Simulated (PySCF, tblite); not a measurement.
# C3H10OSeSi2: geometry, infrared bands and NMR shifts

Wanted: the infrared bands and NMR shifts of C3H10OSeSi2 (`OC[C@@H]1C[Si@H]1[Se][SiH3]`), by calculation.

The runs use tblite 0.8.0 and PySCF 2.14.0, with density-fitted response routines of our own; the level of theory stands in each step. All values are computed, except where a source is named. Atoms are numbered from 0 throughout.

## (1) The molecule as given

17 atoms, charge 0, multiplicity 1; geometry from: force field or distance geometry start.

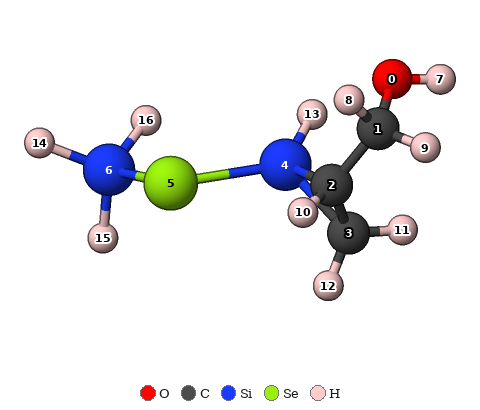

The starting geometry (oxygen red, carbon dark grey, silicon blue, selenium green, hydrogen pink), atoms numbered; sticks join atoms by distance.

## (2) Optimising the geometry with GFN2-xTB

Job settings and geometry (Å):

```
{"job": {"kind": "relax", "xc": "GFN2-xTB", "basis": "xTB"}, "charge": 0, "multiplicity": 1}
O     -2.232200    -0.178100     1.871800
C     -2.516700     0.354300     0.612700
C     -1.416700     0.215500    -0.381000
C     -0.880400    -1.092600    -0.833500
Si     0.217500    -0.224900     0.398600
Se     1.826900     1.201200    -0.317200
Si     3.907500     0.672900     0.399300
H     -2.753500    -0.986000     2.100300
H     -2.630600     1.455300     0.795300
H     -3.515800     0.044000     0.218300
H     -1.440100     0.968800    -1.223000
H     -1.442700    -2.008500    -0.498700
H     -0.444800    -1.219600    -1.826600
H      0.280400    -0.866900     1.684600
H      4.706000     1.898300     0.602500
H      4.534200    -0.151200    -0.644800
H      3.793900    -0.070400     1.680900
```

Started as:

```sh
OMP_NUM_THREADS=1 python probes_run.py task.json out
```

This one command runs all jobs of the session in turn.

The program printed:

```text
step      E/eV     max force
  0    -603.92375    2.733
  1    -604.10843    0.591
  2    -604.13844    0.509
  3    -604.18024    0.549
  4    -604.20279    0.481
  5    -604.22556    0.367
  6    -604.23952    0.280
  7    -604.25115    0.272
  8    -604.26138    0.296
  9    -604.27288    0.242
 10    -604.28403    0.233
 11    -604.29397    0.259
 12    -604.30235    0.247
 13    -604.31010    0.243
 14    -604.31772    0.204
 15    -604.32448    0.234
 16    -604.33069    0.239
 17    -604.33782    0.260
 18    -604.34522    0.255
 19    -604.35086    0.158
 20    -604.35481    0.145
 21    -604.35829    0.156
 22    -604.36281    0.222
 23    -604.36903    0.225
 24    -604.37551    0.188
 25    -604.38088    0.192
 26    -604.38569    0.168
 27    -604.39127    0.226
 28    -604.39724    0.191
 29    -604.40194    0.205
 30    -604.40327    0.476
 31    -604.40801    0.156
 32    -604.41142    0.205
 33    -604.41824    0.212
 34    -604.42239    0.182
 35    -604.42511    0.125
 36    -604.42854    0.114
 37    -604.43066    0.141
 38    -604.43362    0.174
 39    -604.43638    0.220
 40    -604.43967    0.142
 41    -604.44244    0.125
 42    -604.44489    0.105
 43    -604.44614    0.074
 44    -604.44744    0.078
 45    -604.44816    0.084
 46    -604.44888    0.072
 47    -604.44974    0.093
 48    -604.45110    0.089
 49    -604.45263    0.086
 50    -604.45385    0.072
 51    -604.45469    0.075
 52    -604.45550    0.066
 53    -604.45640    0.070
 54    -604.45721    0.083
 55    -604.45769    0.057
 56    -604.45794    0.033
 57    -604.45814    0.034
 58    -604.45839    0.044
 59    -604.45868    0.057
 60    -604.45896    0.045
 61    -604.45919    0.036
 62    -604.45938    0.032
 63    -604.45956    0.029
 64    -604.45976    0.034
 65    -604.45997    0.037
 66    -604.46019    0.038
 67    -604.46044    0.039
 68    -604.46078    0.044
 69    -604.46120    0.049
 70    -604.46159    0.044
 71    -604.46184    0.032
 72    -604.46198    0.027
 73    -604.46210    0.029
 74    -604.46225    0.025
 75    -604.46241    0.033
 76    -604.46257    0.031
 77    -604.46272    0.035
 78    -604.46288    0.033
 79    -604.46301    0.022
 80    -604.46309    0.019
 81    -604.46314    0.018
 82    -604.46320    0.017
 83    -604.46327    0.022
 84    -604.46334    0.019
 85    -604.46338    0.014
 86    -604.46341    0.013
 87    -604.46343    0.012
 88    -604.46347    0.016
 89    -604.46353    0.018
 90    -604.46359    0.020
 91    -604.46366    0.027
 92    -604.46375    0.032
 93    -604.46386    0.034
 94    -604.46401    0.031
 95    -604.46418    0.033
 96    -604.46433    0.034
 97    -604.46445    0.032
 98    -604.46454    0.028
 99    -604.46461    0.023
100    -604.46466    0.024
101    -604.46470    0.019
102    -604.46476    0.025
103    -604.46484    0.032
104    -604.46491    0.028
105    -604.46496    0.015
106    -604.46500    0.014
107    -604.46503    0.017
108    -604.46507    0.027
109    -604.46515    0.031
110    -604.46524    0.023
111    -604.46532    0.017
112    -604.46538    0.017
113    -604.46542    0.020
114    -604.46547    0.019
115    -604.46556    0.025
116    -604.46571    0.030
117    -604.46591    0.030
118    -604.46612    0.045
119    -604.46631    0.047
120    -604.46649    0.042
121    -604.46673    0.036
122    -604.46716    0.050
123    -604.46743    0.053
124    -604.46779    0.051
125    -604.46811    0.042
126    -604.46845    0.026
127    -604.46868    0.030
128    -604.46864    0.059
129    -604.46893    0.046
130    -604.46906    0.044
131    -604.46955    0.061
132    -604.46986    0.048
133    -604.47012    0.052
134    -604.47056    0.070
135    -604.47116    0.088
136    -604.47121    0.138
137    -604.47225    0.071
138    -604.47286    0.047
139    -604.47219    0.200
140    -604.47438    0.057
141    -604.47503    0.057
142    -604.47175    0.280
143    -604.47592    0.049
144    -604.47631    0.044
145    -604.47666    0.087
146    -604.47698    0.037
147    -604.47714    0.034
148    -604.47770    0.029
149    -604.47783    0.028
150    -604.47796    0.026
151    -604.47803    0.024
152    -604.47810    0.020
153    -604.47814    0.020
154    -604.47819    0.016
155    -604.47822    0.010
156    -604.47824    0.010
```

Relaxation path: (not every step is listed)

```tsv
step	energy from step 0 (eV)	largest force (eV/Å)
0	0.0000	2.7331
1	-0.1847	0.5908
2	-0.2147	0.5085
3	-0.2565	0.5495
4	-0.2790	0.4806
5	-0.3018	0.3669
6	-0.3158	0.2798
7	-0.3274	0.2724
8	-0.3376	0.2960
22	-0.4391	0.2224
36	-0.5048	0.1143
50	-0.5301	0.0721
64	-0.5360	0.0340
78	-0.5391	0.0328
92	-0.5400	0.0319
106	-0.5412	0.0145
120	-0.5427	0.0423
134	-0.5468	0.0700
148	-0.5539	0.0288
151	-0.5543	0.0236
152	-0.5543	0.0199
153	-0.5544	0.0197
154	-0.5544	0.0156
155	-0.5545	0.0102
156	-0.5545	0.0100
```

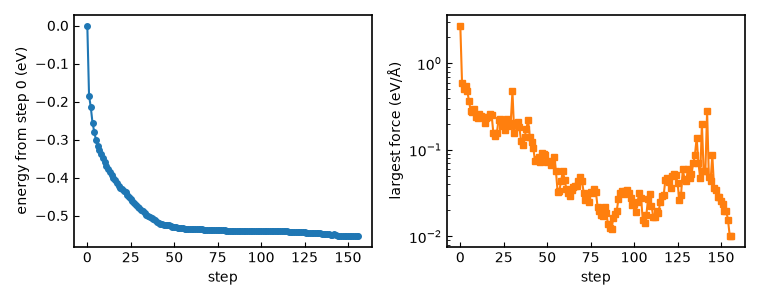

Energy and largest force along the relaxation.

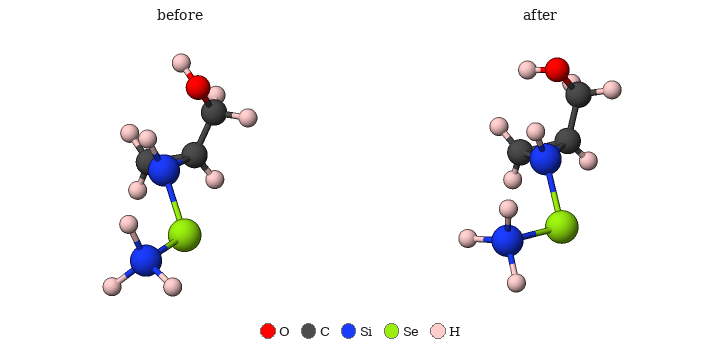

Before and after, at one scale.

Close pairs (by a distance rule), those that changed most:

```tsv
bond	before (Å)	after (Å)	change (Å)
C2–C3	1.484	1.542	+0.058
C2–H10	1.130	1.083	-0.047
C3–H11	1.126	1.082	-0.043
C1–H8	1.122	1.093	-0.029
Si6–H16	1.486	1.460	-0.026
O0–H7	0.988	0.963	-0.026
C3–Si4	1.864	1.888	+0.023
Si6–H14	1.477	1.454	-0.023
```

The final coordinates are the input of the step that follows.

## (3) Harmonic vibrations with GFN2-xTB

Job settings and geometry (Å):

```
{"job": {"kind": "ir", "xc": "GFN2-xTB", "basis": "xTB"}, "charge": 0, "multiplicity": 1}
O     -2.350034    -0.487632     1.753926
C     -2.647790     0.215917     0.569050
C     -1.426668     0.415380    -0.293447
C     -0.638266    -0.855002    -0.671514
Si     0.252152     0.278139     0.548027
Se     1.914677     1.585546    -0.318433
Si     3.745695     0.417695     0.366913
H     -2.119258    -1.392521     1.520721
H     -3.037718     1.183112     0.895218
H     -3.440501    -0.300223     0.005341
H     -1.594598     1.116430    -1.102164
H     -1.075182    -1.794281    -0.357882
H     -0.313757    -0.901429    -1.702478
H      0.455839    -0.090578     1.935995
H      4.870246     1.221267    -0.084803
H      3.714789    -0.905813    -0.245981
H      3.683374     0.306022     1.821063
```

The program printed:

```text
mode    cm-1     km/mol
  1       9.3      1.02
  2      56.7      2.87
  3      65.0      0.21
  4      85.9      3.46
  5     113.2      0.73
  6     118.5     17.66
  7     160.3      9.66
  8     308.6      1.33
  9     337.1    229.15
 10     366.5     25.26
 11     400.3     97.71
 12     415.7     48.87
 13     512.4     34.94
 14     530.6     43.03
 15     538.5     17.46
 16     602.9    176.22
 17     688.4     19.65
 18     705.9    117.68
 19     729.7     24.83
 20     749.5    173.49
 21     750.2    596.53
 22     778.2    204.92
 23     880.2     41.73
 24     906.3      8.06
 25     991.7     49.30
 26    1022.9      0.84
 27    1044.6     13.29
 28    1095.5     31.27
 29    1135.5     44.87
 30    1168.5     12.30
 31    1272.2     33.07
 32    1311.0     17.53
 33    1342.1     49.51
 34    1434.8      1.87
 35    1476.3      0.52
 36    2285.4    204.95
 37    2295.3    189.89
 38    2338.7    110.88
 39    2344.9    365.80
 40    2851.9     94.07
 41    2977.0     24.77
 42    3032.8      8.23
 43    3040.1     31.41
 44    3061.0     27.39
 45    3555.8      8.66
```

Which atoms move in the most intense modes:

```tsv
cm⁻¹	km/mol	atoms
337	229.2	Si4 36 %, H7 25 %, Se5 18 %
603	176.2	H13 86 %
750	173.5	H14 56 %, H16 29 %
750	596.5	H14 40 %, H15 35 %, H16 18 %
778	204.9	H15 48 %, H16 47 %
2285	204.9	H16 92 %
2295	189.9	H15 93 %
2345	365.8	H13 62 %, H14 33 %
```

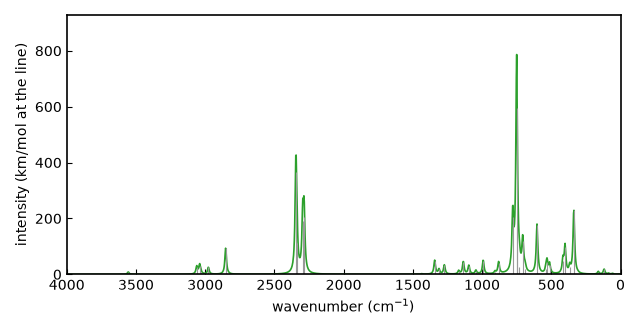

The infrared spectrum from these modes, unscaled. Lines are broadened to a width of 14 cm⁻¹ (Lorentzian).

## (4) Shielding tensors: PBE0/pcSseg-1

Settings changed since step 3:

```diff
@@ -1,2 +1,2 @@
-{"job": {"kind": "ir", "xc": "GFN2-xTB", "basis": "xTB"}, "charge": 0, "multiplicity": 1}
+{"job": {"kind": "nmr", "xc": "PBE0", "basis": "pcSseg-1"}, "charge": 0, "multiplicity": 1}
 O     -2.350034    -0.487632     1.753926
```

Method: GIAO PBE0/pcSseg-1 NMR shielding, non-relativistic, gas phase.

The program printed:

```text
coarse grid: 65600 points
cycle   1  E = -3174.9435642895  dE = -2.873e-01  |g| = 9.212e-01  |ddm| = 3.870e+00
cycle   2  E = -3174.8627641462  dE =  8.080e-02  |g| = 9.830e-01  |ddm| = 1.481e+00
cycle   3  E = -3175.0377260709  dE = -1.750e-01  |g| = 2.071e-01  |ddm| = 1.100e+00
cycle   4  E = -3175.0457107074  dE = -7.985e-03  |g| = 2.590e-02  |ddm| = 1.873e-01
cycle   5  E = -3175.0457926631  dE = -8.196e-05  |g| = 6.791e-03  |ddm| = 3.388e-02
cycle   6  E = -3175.0458067529  dE = -1.409e-05  |g| = 2.790e-03  |ddm| = 1.347e-02
cycle   7  E = -3175.0458083780  dE = -1.625e-06  |g| = 5.090e-04  |ddm| = 3.460e-03
final grid: 135480 points
cycle   8  E = -3175.0458053627  dE = -7.336e-08  |g| = 6.099e-04  |ddm| = 2.159e-03
cycle   9  E = -3175.0458052893  dE =  7.337e-08  |g| = 8.171e-04  |ddm| = 1.323e-03
cycle  10  E = -3175.0458054412  dE = -1.519e-07  |g| = 8.876e-05  |ddm| = 8.023e-04
cycle  11  E = -3175.0458054430  dE = -1.740e-09  |g| = 1.145e-05  |ddm| = 1.014e-04
cycle  12  E = -3175.0458054430  dE = -1.364e-11  |g| = 5.006e-06  |ddm| = 1.568e-05
converged SCF energy = -3175.0458054430

GIAO shielding tensors (ppm)
atom      isotropic    diamagn.    paramagn.     s11        s22        s33       span
  0 O      296.481     392.169     -95.689    280.482    287.376    321.584     41.101
  1 C      120.945     239.343    -118.397     98.937    117.384    146.516     47.579
  2 C      161.427     258.473     -97.046    126.517    157.570    200.194     73.677
  3 C      180.177     257.046     -76.869    160.696    172.729    207.107     46.411
  4 Si     435.783     882.082    -446.299    304.780    349.314    653.257    348.477
  5 Se    2396.030    3005.254    -609.224   2207.320   2346.970   2633.800    426.480
  6 Si     410.888     879.505    -468.617    372.326    404.002    456.336     84.010
  7 H       31.264      33.026      -1.763     22.483     30.830     40.478     17.995
  8 H       27.504      27.562      -0.058     22.860     26.356     33.294     10.434
  9 H       27.610      27.670      -0.060     22.107     26.763     33.960     11.853
 10 H       29.974      33.503      -3.529     24.429     28.625     36.869     12.440
 11 H       31.372      34.058      -2.686     26.002     28.899     39.214     13.212
 12 H       30.735      33.238      -2.502     25.558     27.854     38.793     13.235
 13 H       27.360      30.673      -3.313     20.420     26.357     35.304     14.884
 14 H       26.993      28.211      -1.219     22.547     24.299     34.131     11.584
 15 H       26.973      28.938      -1.965     22.218     25.282     33.418     11.200
 16 H       27.017      28.500      -1.483     22.551     24.971     33.529     10.979
```

It took 70 s on 1 thread of Arm Neoverse N1, shared host; peak memory 0.89 GiB.

Shifts follow as δ = σ(reference) − σ, with reference shieldings (ppm) from runs at the same level and on the same kind of geometry: 1H TMS 31.72, 13C TMS 186.9, 29Si TMS 349.2, 17O H2O 336.1, 77Se Me2Se 1758. The references are single molecules in the gas phase, so shifts against H2O, NH3, PH3, H3PO4 or CFCl3 are not on the usual liquid scales and can be off by tens of ppm. Atoms listed in one row are averaged.

```tsv
atoms	environment	σ (ppm)	δ (ppm)
C1	sp3 CH2 bonded to O	120.9	66.0
C2	three-membered-ring carbon	161.4	25.5
C3	three-membered-ring carbon	180.2	6.7
H14, H15, H16	hydrogen on a silicon bonded to Se	26.99	4.72
H13	hydrogen on a silicon bonded to 2 C, Se, in a 3-membered ring	27.36	4.36
H8	hydrogen on an sp3 CH2 bonded to O	27.50	4.21
H9	hydrogen on an sp3 CH2 bonded to O	27.61	4.11
H10	hydrogen on a three-membered-ring carbon	29.97	1.74
H12	hydrogen on a three-membered-ring carbon	30.74	0.98
H7	hydrogen on an alcohol oxygen	31.26	0.45
H11	hydrogen on a three-membered-ring carbon	31.37	0.35
O0	alcohol oxygen	296.5	39.6
Si6	silicon bonded to Se, 3 H	410.9	-61.7
Si4	silicon bonded to 2 C, Se, H, in a 3-membered ring	435.8	-86.6
Se5	selenium bonded to 2 Si	2396	-638
```

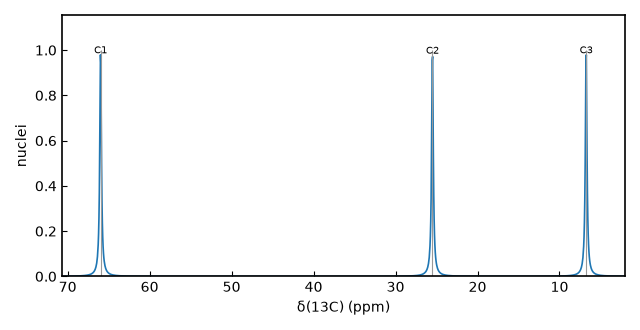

13C lines at the computed shifts, without couplings. Lines are broadened to a width of 0.24 ppm (Lorentzian).

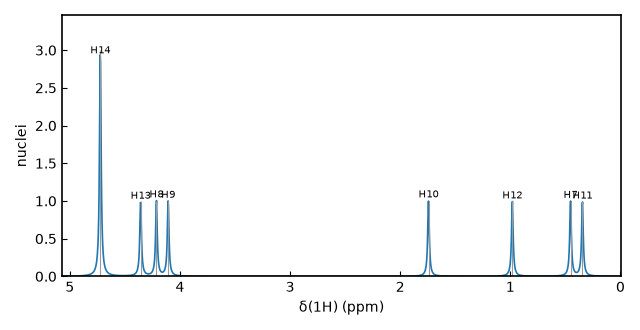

1H lines at the computed shifts, without couplings. Lines are broadened to a width of 0.02 ppm (Lorentzian).

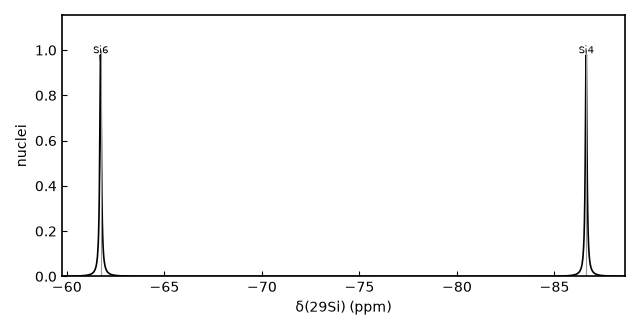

29Si lines at the computed shifts, without couplings. Lines are broadened to a width of 0.10 ppm (Lorentzian).

The run also stored atomic charges by several schemes (e):

```tsv
atoms	Mulliken	IAO	Hirshfeld	ESP fit
O0	-0.45	-0.54	-0.21	-0.54
C1	0.14	-0.04	0.00	-0.05
C2	-0.50	-0.36	-0.12	0.03
C3	-0.44	-0.54	-0.18	-0.54
Si4	0.67	0.64	0.27	0.16
Se5	-0.61	-0.32	-0.13	-0.26
Si6	0.50	0.49	0.28	0.28
```

Hirshfeld charges:

O0 -0.21; C1 0.00; C2 -0.12; C3 -0.18; Si4 0.27; Se5 -0.13; Si6 0.28; H7 0.16; H8 0.05; H9 0.03; H10 0.05; H11 0.03; H12 0.04; H13 -0.06; H14 -0.06; H15 -0.07; H16 -0.07

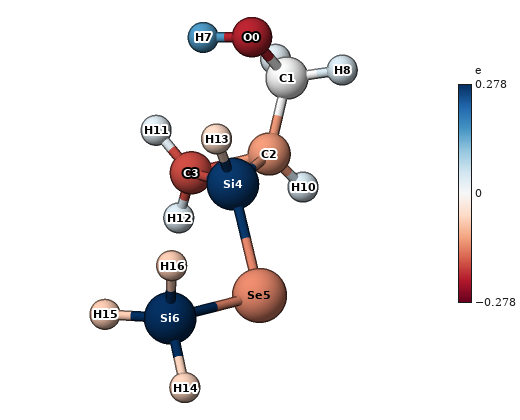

Hirshfeld charges, as colours on the atoms.

Mayer bond orders: O0–C1 0.93, C1–C2 1.01, C2–C3 0.87, C3–Si4 0.92, Si4–Se5 0.95, Se5–Si6 0.93, Si4–C2 0.91.

Ring of atoms C2, C3, Si4: NICS(0) -25.7, NICS(1) -7.3, NICS(1)zz -16.0 ppm (means of both faces).

The two faces differ (NICS(1)zz -18.7 and -13.2 ppm).

In rings of three or four atoms NICS is ruled by the nearby σ bonds, so it says little on aromaticity.

## (5) What came out

| quantity | value |
| --- | --- |
| strongest single infrared mode (GFN2-xTB) | 750 cm⁻¹, 597 km/mol |
| zero-point energy (GFN2-xTB) | 74.2 kcal/mol |
| 13C shifts against TMS (PBE0/pcSseg-1) | 66.0, 25.5, 6.7 ppm |
| 1H shifts against TMS (PBE0/pcSseg-1, means over atoms taken as alike) | 4.72, 4.36, 4.21, 4.11, 1.74, 0.98, 0.45, 0.35 ppm |
| 17O shifts against H2O (PBE0/pcSseg-1) | 39.6 ppm |
| 29Si shifts against TMS (PBE0/pcSseg-1) | -61.7, -86.6 ppm |
| 77Se shifts against Me2Se (PBE0/pcSseg-1) | -638 ppm |

The optimisation took 156 steps and gained 0.554 eV; among the close pairs (by a distance rule), C2–C3 changed most, from 1.484 to 1.542 Å. All 45 modes are real, so the xTB geometry is a minimum. GFN2-xTB is a fitted tight-binding method: band positions and strengths are rough. Its intensities can rank the bands wrongly. The most deshielded carbon is C1 (sp3 CH2 bonded to O), at 66.0 ppm: deshielded by the electronegative neighbour. At PBE0/pcSseg-1: Shielding is most anisotropic at Se5 (span 426 ppm, paramagnetic term -609 ppm). Spin-orbit coupling is left out, which matters for shieldings and couplings at and beside the heavy atoms.
